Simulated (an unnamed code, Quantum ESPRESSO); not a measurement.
**ReW in the B2 ordering: electron–phonon coupling with Quantum ESPRESSO**

What λ does ph.x give for ReW in the B2 ordering, and how does it hang on the broadening?

Method: DFT PBE, scalar-relativistic, plane waves, PAW, in the first sound run; inputs show where later runs differ, in the unnamed code and Quantum ESPRESSO 7.5.

The structure was built from a prototype and need not be the compound's stable phase.

### Step 1. The starting structure

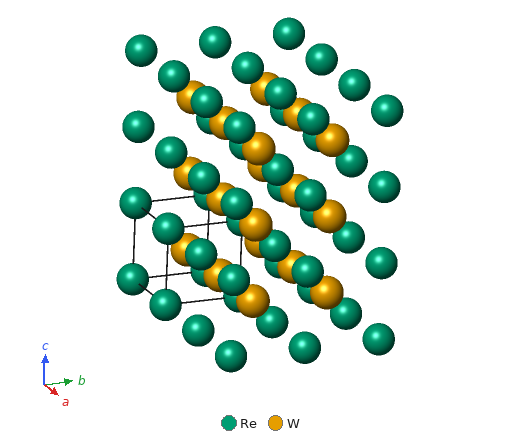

Start, viewed slightly off an axis; rhenium teal, tungsten orange. 3×2×3 cells are drawn. Some periodic images of atoms are drawn too.

### Step 2. Relaxation

The structure is brought to rest under this functional.

input.yaml

```yaml
crystal:
  lattice:
    - [3.12372, 0.0, 0.0]
    - [0.0, 3.12372, 0.0]
    - [0.0, 0.0, 3.12372]
  atoms:
    - { symbol: Re, position: [0.0, 0.0, 0.0] }
    - { symbol: W, position: [0.5, 0.5, 0.5] }
kpoints:
  mp_grid: { grid: [10, 10, 10] }
hamiltonian:
  xc: pbe
scf:
  occupations: { method: gaussian, width: 0.1 }
output:
  forces: true
  stress: true
  eigenvalues: true
relax:
  adjacent_minimum: "off"
  f_tol: 0.005
  max_steps: 80
  cell: { stress_tol: 0.05 }
```

Launch:

```sh
$ dft run input.yaml --threads 4 --pin off --max-ram 8192MiB --backend cpu --events-out ev --progress --plain --runs-dir out
```

Numbers of over 12 decimals in the logs are rounded to 6 here.

The log of the run:

```text
[the first part of the log is left out]
  E_hartree    = 498.710639
  E_xc         = -670.568972
  E_vxc        = -542.406487  (∫ρ·V_xc dr)
  E_paw        = -17221.302991  (= ΣΔE_a)
  E_vpaw       = -268.175914  (= ΣTr[D̂ρ^β])
  E_aug_tail   = -0.000122  (compensation charges beyond the density's cutoff)
  E_ewald      = -3503.565078
  E_smearing   = -0.010787  (= −TS)
  E_closure    = 0.000000  (closes the sum)
  Σ components = -21252.707794   (vs F -21252.707794, Δ=0.00e0)
--- Forces (eV/Å), atoms counted from 1 ---
  atom   1  Re     0.00000000    -0.00000000     0.00000000
  atom   2  W      0.00000000    -0.00000000     0.00000000
  max |Σ_I F_I| component: 5.85e-30 eV/Å
--- Stress (GPa, compression-positive) ---
       -0.031187       0.000000      -0.000000
        0.000000      -0.031187      -0.000000
       -0.000000      -0.000000      -0.031187
  P = ⅓ Tr σ = -0.0312 GPa (-0.312 kbar)
--- Band table (eV; the first three rows and the last of 56) ---
  k-point 0: bands = ["-57.1300", "-51.1056", "-18.9956", "-18.9956", "-18.9956", "-15.2061", "-15.2061", "-15.2061", "13.1463", "16.8799", "16.8799", "21.2386", "21.2386", "21.2386", "24.7025", "24.7025", "27.5223", "27.5223", "27.5223"]
  k-point 1: bands = ["-57.1293", "-51.1049", "-19.0085", "-18.9908", "-18.9908", "-15.2354", "-15.2095", "-15.2095", "13.3866", "17.0042", "17.0689", "21.2183", "21.2183", "21.3455", "24.3605", "24.8218", "26.6444", "26.6444", "27.2983"]
  k-point 2: bands = ["-57.1274", "-51.1031", "-19.0423", "-18.9781", "-18.9781", "-15.3118", "-15.2187", "-15.2187", "14.0774", "17.3741", "17.5600", "21.1929", "21.1929", "21.6610", "23.4709", "25.1406", "25.2019", "25.2019", "26.6897"]
  k-point 55: bands = ["-57.1099", "-51.0789", "-19.0999", "-19.0999", "-19.0999", "-15.4605", "-15.4605", "-15.4605", "19.5355", "19.5355", "19.5355", "19.8149", "19.8149", "19.8149", "24.9759", "24.9759", "26.3385", "26.3385", "28.8755"]
--- Relaxed structure (4 steps of the walk, 3 accepted, 1 SCFs on fresh bases) ---
  F+E_penalty+E_count = -21252.70779420 eV   max|allowed force component| = 2.334e-30 eV/Å   (the final SCF, on the basis selected at the relaxed cell)
  cell:  # Å, volume = 31.1622 Å³
    - [3.146852, 0, 0]
    - [0, 3.146852, 0]
    - [0, 0, 3.146852]
  atoms:
    - { symbol: Re, position: [0, 0, 0] }
    - { symbol: W, position: [0.5, 0.5, 0.5] }
```

It took 2.8 s on 4 threads of Arm Neoverse V2, shared host; peak memory 0.33 GiB; 9.3 s of CPU time.

Relaxation path:

| step | energy less that of the first step (eV) | largest force component (eV/Å) | pressure (GPa) | volume (Å³) |
| --- | --- | --- | --- | --- |
| 1 | 0.0000 | 0.0000 | 7.66 | 30.48 |
| 2 | 0.0857 | 0.0000 | -16.60 | 32.99 |
| 3 | -0.0152 | 0.0000 | -0.74 | 31.23 |
| 4 | -0.0154 | 0.0000 | -0.03 | 31.16 |
| 5 | -0.0159 | 0.0000 | -0.03 | 31.16 |

The log counts 1 steps on a newly chosen plane-wave basis, not all of them marked here; energy and pressure can jump at such steps. Relaxation step 2 was tried and not accepted.

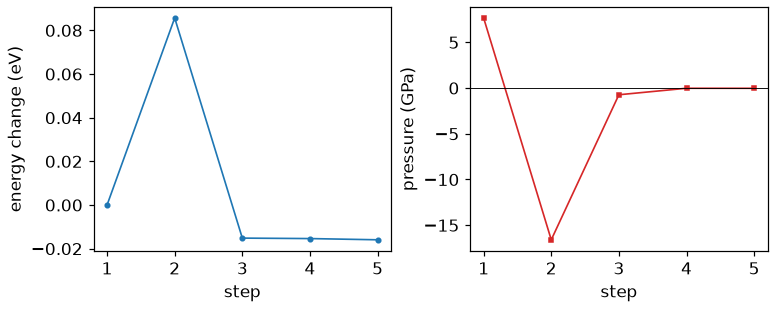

Energy and pressure along the relaxation.

| conventional cell, symmetrised | before | after | change |
| --- | --- | --- | --- |
| a (Å) | 3.124 | 3.147 | +0.7 % |
| b (Å) | 3.124 | 3.147 | +0.7 % |
| c (Å) | 3.124 | 3.147 | +0.7 % |
| volume (Å³/atom) | 15.24 | 15.58 | +2.2 % |

Final coordinates:

```xyz
2
Lattice="3.1469 0.0000 0.0000 0.0000 3.1469 0.0000 0.0000 0.0000 3.1469" Properties=species:S:1:pos:R:3 pbc="T T T"
Re    0.0000    0.0000    0.0000
W     1.5734    1.5734    1.5734
```

Numbers from this step:

```
pressure          : -0.03119 GPa
volume per atom   : 15.58 Å³
metallic on mesh  : yes
gap on the k-mesh : 0 eV
```

The largest force is now zero by symmetry and the largest stress component 0.031 GPa.

### Step 3. Second program, ground state

ph.x needs a tightly converged ground state on the same k mesh; the cell is that of the step before.

This step: DFT PBE, scalar-relativistic, plane waves, GBRV ultrasoft pseudopotentials (Quantum ESPRESSO 7.5).

pw.in

```
 &control
    calculation='scf',
    prefix='x',
    outdir='./tmp',
    pseudo_dir='./pseudo',
    tprnfor=.true.,
    tstress=.true.,
 /
 &system
    ibrav=1,
    celldm(1)=5.94668751,
    nat=2,
    ntyp=2,
    ecutwfc=45.0,
    ecutrho=360.0,
    occupations='smearing',
    smearing='fd',
    degauss=0.00734986,
    nbnd=24,
 /
 &electrons
    conv_thr=1.0d-11,
    mixing_beta=0.5,
 /
ATOMIC_SPECIES
 Re    186.2070  Re.upf
 W     183.8400  W.upf
ATOMIC_POSITIONS crystal
 Re     0.000000000   0.000000000   0.000000000
 W      0.500000000   0.500000000   0.500000000
K_POINTS automatic
 6 6 6 0 0 0
```

Launch:

```sh
$ OMP_NUM_THREADS=1 mpirun -n 4 pw.x -nk 4 -in pw.in > pw.x.log
```

The log of the run:

```text
Program PWSCF v.7.5

     This program is part of the open-source Quantum ESPRESSO suite
     for quantum simulation of materials; please cite
         "P. Giannozzi et al., J. Phys.:Condens. Matter 21 395502 (2009);
         "P. Giannozzi et al., J. Phys.:Condens. Matter 29 465901 (2017);
         "P. Giannozzi et al., J. Chem. Phys. 152 154105 (2020);
     in publications or presentations arising from this work. More details at

     G-vector sticks info
     --------------------
     sticks:   dense  smooth     PW     G-vecs:    dense   smooth      PW
     Sum        1005     505    169                24207     8601    1575

     Using Slab Decomposition

     bravais-lattice index     =            1
     lattice parameter (alat)  =       5.9467  a.u.
     unit-cell volume          =     210.2933 (a.u.)^3
     number of atoms/cell      =            2
     number of atomic types    =            2
     number of electrons       =        29.00
     number of Kohn-Sham states=           24
     kinetic-energy cutoff     =      45.0000  Ry
     charge density cutoff     =     360.0000  Ry
     scf convergence threshold =      1.0E-11
     mixing beta               =       0.5000
     number of iterations used =            8  plain     mixing
     Exchange-correlation= SLA  PW   PBE  PBE
                           (   1   4   3   4   0   0   0)

     celldm(1)=   5.946688  celldm(2)=   0.000000  celldm(3)=   0.000000
     celldm(4)=   0.000000  celldm(5)=   0.000000  celldm(6)=   0.000000

     crystal axes: (cart. coord. in units of alat)
               a(1) = (   1.000000   0.000000   0.000000 )
               a(2) = (   0.000000   1.000000   0.000000 )
               a(3) = (   0.000000   0.000000   1.000000 )

     reciprocal axes: (cart. coord. in units 2 pi/alat)
               b(1) = (  1.000000  0.000000  0.000000 )
               b(2) = (  0.000000  1.000000  0.000000 )
               b(3) = (  0.000000  0.000000  1.000000 )

     PseudoPot. # 1 for Re read from file:
     ./pseudo/Re.upf
     Pseudo is Ultrasoft + core correction, Zval = 15.0
     Using radial grid of  981 points,  8 beta functions with:
                l(1) =   0
                l(2) =   0
                l(3) =   1
                l(4) =   1
                l(5) =   2
                l(6) =   2
                l(7) =   3
                l(8) =   3
     Q(r) pseudized with  8 coefficients,  rinner =    1.150   1.150   1.150
                                                       1.150   1.150   1.150
                                                       1.150

     PseudoPot. # 2 for W  read from file:
     ./pseudo/W.upf
     Pseudo is Ultrasoft + core correction, Zval = 14.0
     Using radial grid of  923 points,  8 beta functions with:
                l(1) =   0
                l(2) =   0
                l(3) =   0
                l(4) =   1
                l(5) =   1
                l(6) =   2
                l(7) =   2
                l(8) =   3
     Q(r) pseudized with  6 coefficients,  rinner =    1.350   1.350   1.350
                                                       1.350   1.350   1.350
                                                       1.350

     atomic species   valence    mass     pseudopotential
     Re               15.00   186.20700     Re( 1.00)
     W                14.00   183.84000     W ( 1.00)

     48 Sym. Ops., with inversion, found

   Cartesian axes

     site n.     atom                  positions (alat units)
         1        Re     tau(   1) = (   0.0000000   0.0000000   0.0000000  )
         2        W      tau(   2) = (   0.5000000   0.5000000   0.5000000  )

     number of k points=    20  Fermi-Dirac smearing, width (Ry)=  0.0073
                       cart. coord. in units 2pi/alat
        k(    1) = (   0.0000000   0.0000000   0.0000000), wk =   0.0092593
        k(    2) = (   0.0000000   0.0000000   0.1666667), wk =   0.0555556
        k(    3) = (   0.0000000   0.0000000   0.3333333), wk =   0.0555556
        k(    4) = (   0.0000000   0.0000000  -0.5000000), wk =   0.0277778
        k(    5) = (   0.0000000   0.1666667   0.1666667), wk =   0.1111111
        k(    6) = (   0.0000000   0.1666667   0.3333333), wk =   0.2222222
        k(    7) = (   0.0000000   0.1666667  -0.5000000), wk =   0.1111111
        k(    8) = (   0.0000000   0.3333333   0.3333333), wk =   0.1111111
        k(    9) = (   0.0000000   0.3333333  -0.5000000), wk =   0.1111111
        k(   10) = (   0.0000000  -0.5000000  -0.5000000), wk =   0.0277778
        k(   11) = (   0.1666667   0.1666667   0.1666667), wk =   0.0740741
        k(   12) = (   0.1666667   0.1666667   0.3333333), wk =   0.2222222
        k(   13) = (   0.1666667   0.1666667  -0.5000000), wk =   0.1111111
        k(   14) = (   0.1666667   0.3333333   0.3333333), wk =   0.2222222
        k(   15) = (   0.1666667   0.3333333  -0.5000000), wk =   0.2222222
        k(   16) = (   0.1666667  -0.5000000  -0.5000000), wk =   0.0555556
        k(   17) = (   0.3333333   0.3333333   0.3333333), wk =   0.0740741
        k(   18) = (   0.3333333   0.3333333  -0.5000000), wk =   0.1111111
        k(   19) = (   0.3333333  -0.5000000  -0.5000000), wk =   0.0555556
        k(   20) = (  -0.5000000  -0.5000000  -0.5000000), wk =   0.0092593

     Dense  grid:    24207 G-vectors     FFT dimensions: (  36,  36,  36)

     Smooth grid:     8601 G-vectors     FFT dimensions: (  25,  25,  25)

     Initial potential from superposition of free atoms

     starting charge      28.3996, renormalised to      29.0000

     negative rho (up, down):  1.922E-01 0.000E+00
     Starting wfcs are   26 randomized atomic wfcs

     Self-consistent Calculation

     iteration #  1     ecut=    45.00 Ry     beta= 0.50
     Davidson diagonalization with overlap
     ethr =  1.00E-02,  avg # of iterations =  3.6

     Threshold (ethr) on eigenvalues was too large:
     Diagonalizing with lowered threshold

     Davidson diagonalization with overlap
     ethr =  7.97E-04,  avg # of iterations =  1.1

     negative rho (up, down):  1.975E-01 0.000E+00

     total energy              =    -349.75490088 Ry
     estimated scf accuracy    <       0.23767766 Ry

     iteration #  2     ecut=    45.00 Ry     beta= 0.50
     Davidson diagonalization with overlap
     ethr =  8.20E-04,  avg # of iterations =  2.8

     negative rho (up, down):  2.022E-01 0.000E+00

     total energy              =    -349.76965455 Ry
     estimated scf accuracy    <       0.04383351 Ry

     iteration #  3     ecut=    45.00 Ry     beta= 0.50
[...]
total energy              =    -349.78845145 Ry
     estimated scf accuracy    <       0.00004889 Ry

     iteration #  6     ecut=    45.00 Ry     beta= 0.50
     Davidson diagonalization with overlap
     ethr =  1.69E-07,  avg # of iterations =  3.2

     negative rho (up, down):  2.022E-01 0.000E+00

     total energy              =    -349.78846082 Ry
     estimated scf accuracy    <       0.00000133 Ry

     iteration #  7     ecut=    45.00 Ry     beta= 0.50
     Davidson diagonalization with overlap
     ethr =  4.57E-09,  avg # of iterations =  2.9

     negative rho (up, down):  2.019E-01 0.000E+00

     total energy              =    -349.78846070 Ry
     estimated scf accuracy    <       0.00000110 Ry

     iteration #  8     ecut=    45.00 Ry     beta= 0.50
     Davidson diagonalization with overlap
     ethr =  3.79E-09,  avg # of iterations =  2.0

     negative rho (up, down):  2.018E-01 0.000E+00

     total energy              =    -349.78846066 Ry
     estimated scf accuracy    <       0.00000058 Ry

     iteration #  9     ecut=    45.00 Ry     beta= 0.50
     Davidson diagonalization with overlap
     ethr =  1.99E-09,  avg # of iterations =  2.2

     negative rho (up, down):  2.021E-01 0.000E+00

     total energy              =    -349.78846062 Ry
     estimated scf accuracy    <       0.00000017 Ry

     iteration # 10     ecut=    45.00 Ry     beta= 0.50
     Davidson diagonalization with overlap
     ethr =  5.91E-10,  avg # of iterations =  3.6

     negative rho (up, down):  2.020E-01 0.000E+00

     total energy              =    -349.78846062 Ry
     estimated scf accuracy    <       0.00000012 Ry

     iteration # 11     ecut=    45.00 Ry     beta= 0.50
     Davidson diagonalization with overlap
     ethr =  4.07E-10,  avg # of iterations =  1.4

     negative rho (up, down):  2.019E-01 0.000E+00

     total energy              =    -349.78846060 Ry
     estimated scf accuracy    <       0.00000002 Ry

     iteration # 12     ecut=    45.00 Ry     beta= 0.50
     Davidson diagonalization with overlap
     ethr =  7.52E-11,  avg # of iterations =  4.3

     negative rho (up, down):  2.019E-01 0.000E+00

     total energy              =    -349.78846061 Ry
     estimated scf accuracy    <          9.2E-10 Ry

     iteration # 13     ecut=    45.00 Ry     beta= 0.50
     Davidson diagonalization with overlap
     ethr =  3.16E-12,  avg # of iterations =  3.3

     negative rho (up, down):  2.019E-01 0.000E+00

     total energy              =    -349.78846061 Ry
     estimated scf accuracy    <          2.7E-11 Ry

     iteration # 14     ecut=    45.00 Ry     beta= 0.50
     Davidson diagonalization with overlap
     ethr =  1.00E-13,  avg # of iterations =  4.8

     negative rho (up, down):  2.019E-01 0.000E+00

     total energy              =    -349.78846061 Ry
     estimated scf accuracy    <          3.6E-11 Ry

     iteration # 15     ecut=    45.00 Ry     beta= 0.50
     Davidson diagonalization with overlap
     ethr =  1.00E-13,  avg # of iterations =  2.0

     negative rho (up, down):  2.019E-01 0.000E+00

     End of self-consistent calculation

          k = 0.0000 0.0000 0.0000 (  1045 PWs)   bands (ev):

   -57.0181 -50.9680 -18.8230 -18.8230 -18.8230 -15.0329 -15.0329 -15.0329
    13.3387  17.0940  17.0940  21.4566  21.4566  21.4566  24.9202  24.9202
    27.7423  27.7423  27.7423  31.3245  31.3245  31.3245  37.9397  37.9397

          k = 0.0000 0.0000 0.1667 (  1065 PWs)   bands (ev):

   -57.0163 -50.9663 -18.8569 -18.8105 -18.8105 -15.1100 -15.0423 -15.0423
    13.9936  17.4386  17.5869  21.4149  21.4149  21.7515  24.0294  25.2355
    25.8958  25.8958  27.1460  29.4261  33.9034  33.9034  38.8514  39.0280

          k = 0.0000 0.0000 0.3333 (  1081 PWs)   bands (ev):

   -57.0125 -50.9627 -18.9236 -18.7853 -18.7853 -15.2605 -15.0612 -15.0612
    15.7240  18.4067  18.4448  21.5054  21.5054  22.1068  22.5876  23.7422
    23.7422  25.7603  25.7610  27.0404  38.1633  38.1633  39.2985  39.6634

          k = 0.0000 0.0000-0.5000 (  1108 PWs)   bands (ev):

   -57.0108 -50.9609 -18.9566 -18.7726 -18.7726 -15.3352 -15.0710 -15.0710
    17.6679  17.8006  19.7746  20.3807  21.8628  21.8628  22.6152  22.6152
    23.4798  24.6160  25.5490  26.7667  37.6213  37.7824  42.1527  42.1659

          k = 0.0000 0.1667 0.1667 (  1065 PWs)   bands (ev):

   -57.0145 -50.9643 -18.8708 -18.8316 -18.8000 -15.1392 -15.0764 -15.0476
    14.5745  17.7552  18.0564  20.7984  21.1949  22.5967  24.2317  24.2416
    24.3780  24.9721  27.9469  30.9461  32.4073  34.8735  38.5957  40.0051

          k = 0.0000 0.1667 0.3333 (  1076 PWs)   bands (ev):

   -57.0109 -50.9604 -18.9355 -18.8364 -18.7787 -15.2427 -15.0974 -15.0587
[...]
k = 0.0000 0.1667-0.5000 (  1090 PWs)   bands (ev):

[...]
k = 0.0000 0.3333 0.3333 (  1075 PWs)   bands (ev):

[...]
k = 0.0000 0.3333-0.5000 (  1078 PWs)   bands (ev):

[...]
k = 0.0000-0.5000-0.5000 (  1056 PWs)   bands (ev):

[...]
k = 0.1667 0.1667 0.1667 (  1081 PWs)   bands (ev):

[...]
k = 0.1667 0.1667 0.3333 (  1076 PWs)   bands (ev):

[...]
k = 0.1667 0.1667-0.5000 (  1090 PWs)   bands (ev):

[...]
k = 0.1667 0.3333 0.3333 (  1076 PWs)   bands (ev):

[...]
k = 0.1667 0.3333-0.5000 (  1058 PWs)   bands (ev):

[...]
k = 0.1667-0.5000-0.5000 (  1048 PWs)   bands (ev):

[...]
k = 0.3333 0.3333 0.3333 (  1057 PWs)   bands (ev):

[...]
k = 0.3333 0.3333-0.5000 (  1064 PWs)   bands (ev):

[...]
18.4869  18.5393  19.6181  19.7392  20.4030  20.6925  24.9364  25.1446
    25.6542  26.3411  31.3734  31.3826  31.7215  32.4871  36.1337  36.2019

          k = 0.3333-0.5000-0.5000 (  1064 PWs)   bands (ev):

   -56.9997 -50.9439 -18.9499 -18.9499 -18.8844 -15.2639 -15.2639 -15.2269
    18.8238  18.9130  19.3063  19.3063  21.0628  21.0628  25.0575  25.1541
    26.0815  26.5149  30.3129  31.0275  32.5800  32.5800  36.3871  36.5624

          k =-0.5000-0.5000-0.5000 (  1064 PWs)   bands (ev):

   -56.9981 -50.9414 -18.9272 -18.9272 -18.9272 -15.2870 -15.2870 -15.2870
    19.7434  19.7434  19.7434  20.0243  20.0243  20.0243  25.1894  25.1894
    26.5576  26.5576  29.0691  30.1194  34.7805  34.7805  34.7805  35.4140

     the Fermi energy is    23.6063 ev

!    total energy              =    -349.78846061 Ry
     estimated scf accuracy    <          9.9E-13 Ry
     smearing contrib. (-TS)   =      -0.00340565 Ry
     internal energy E=F+TS    =    -349.78505496 Ry

     The total energy is F=E-TS. E is the sum of the following terms:
     one-electron contribution =     -33.35196945 Ry
     hartree contribution      =      34.88622101 Ry
     xc contribution           =     -93.81202306 Ry
     ewald contribution        =    -257.50728346 Ry

     convergence has been achieved in  15 iterations

     negative rho (up, down):  2.019E-01 0.000E+00

     Forces acting on atoms (cartesian axes, Ry/au):

     atom    1 type  1   force =     0.00000000    0.00000000    0.00000000
     atom    2 type  2   force =     0.00000000    0.00000000    0.00000000

     Total force =     0.000000     Total SCF correction =     0.000000

     Computing stress (Cartesian axis) and pressure

     negative rho (up, down):  2.019E-01 0.000E+00
          total   stress  (Ry/bohr**3)                   (kbar)     P=      -14.32
  -0.00009732   0.00000000   0.00000000          -14.32        0.00        0.00
   0.00000000  -0.00009732   0.00000000            0.00      -14.32        0.00
   0.00000000   0.00000000  -0.00009732            0.00        0.00      -14.32

     Writing all to output data dir ./tmp/x.save/ :
     XML data file, charge density, pseudopotentials, collected wavefunctions

   JOB DONE.
```

This step gave:

```yaml
pressure: -1.432 GPa
```

With these potentials, mesh and smearing the cell is at -1.4 GPa.

(Continued in part 2 of 5.)

[Logs are printed without paths, hosts, clocks, repeated set-up lines and the standing remarks that a program may print on its own settings, such as how far it seeks lower states.]

[Hosts, paths, dates, database ids (printed as entryN), source tags and the programs' standing remarks are cut or masked in the printed files.]
